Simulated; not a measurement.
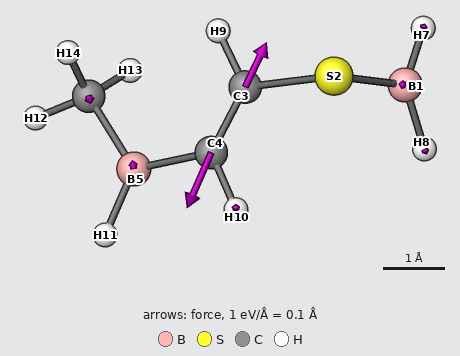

Starting geometry of C3H8B2S (coarse preliminary run) with the computed forces as purple arrows. Style: ball-and-stick. Shown at a tilt.

The start comes from a force field.

Level of theory: RKS PBE-D4/def2-SVP. Set-up: force threshold 0.03 eV/Å; at most 200 steps.

**Is this structure relaxed? If not, where do the atoms go?**

It isn't relaxed: the largest force vector, on a C atom, is 10.24 eV/Å. The final displacements have little in common with the starting forces (cosine between the two patterns −0.03). An H atom moves most after the best rigid fit: 1.90 Å. By element the largest moves are H 1.90 Å, S 1.34 Å, C 0.79 Å, B 0.50 Å. Some distances before and after: C–C 1.238 → 1.359 Å, B–S 1.872 → 1.778 Å, C–S 1.809 → 1.771 Å, C–H 1.143 → 1.106 Å. Among the angles between lasting bonds that change: B–S–C 94.1° → 104.7°, B–C–H 108.1° → 117.3°, B–C–H 112.6° → 120.4°. Among other motions, groups turn about B–S by about 90°, C–S by about 85°, B–C by about 60°. Over 22 accepted moves (23 points after the start) the energy falls by 43.8 kcal/mol. Largest force component: 10 eV/Å at the start, 0.009 eV/Å at the end. The line search rejected the trial step at point 18 of the run, counted from 0.

Cost: the run behind this (14 atoms in its input) took 31 s on 4 threads of AMD EPYC 7B13. The command was `dft run in.yaml --threads 4 --pin off --events-out ev --progress --plain --max-ram 10444MiB`. The host was shared, and the program was a development build.
